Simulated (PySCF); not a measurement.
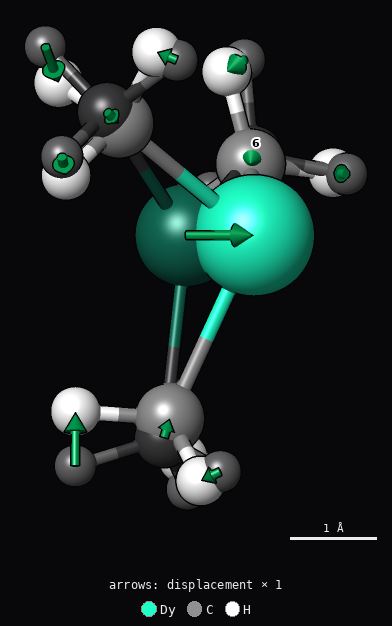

A relaxation of C3H9Dy. The starting structure is drawn faded, the final one solid; green arrows show the displacements, at their true length. The two geometries are superimposed by the best rigid fit.

The picture is a ball-and-stick view, seen from a free direction.

The start is a saddle point found before, displaced along its imaginary mode.

These are results of PySCF, RKS PBE, Dy lcecp-1-SVP with ECP55, C def2-SVP, H def2-SVP; non-relativistic Hamiltonian with scalar-relativistic core potentials; density fitting, not measurements. Set-up: symmetry kept (C3).

> Describe the change and its energy.

The atom that moves furthest after the best rigid fit is the Dy atom (0.87 Å). Largest moves by element: Dy 0.87 Å, H 0.65 Å, C 0.24 Å. Among the contacts that change: C–Dy 2.399 → 2.363 Å, C–H 1.127 → 1.117 Å. Bond angles that change, for instance: C–Dy–C 119.6° → 104.8°, Dy–C–H 109.8° → 114.6°, Dy–C–H 114.1° → 109.8°. The energy falls by 18.7 kJ/mol in 23 geometry steps. Largest force component: 0.24 eV/Å at the start, 0.021 eV/Å at the end. Cost: 2.6 min on 2 threads of Arm Neoverse V1, on a shared host, peak memory 2.3 GiB.
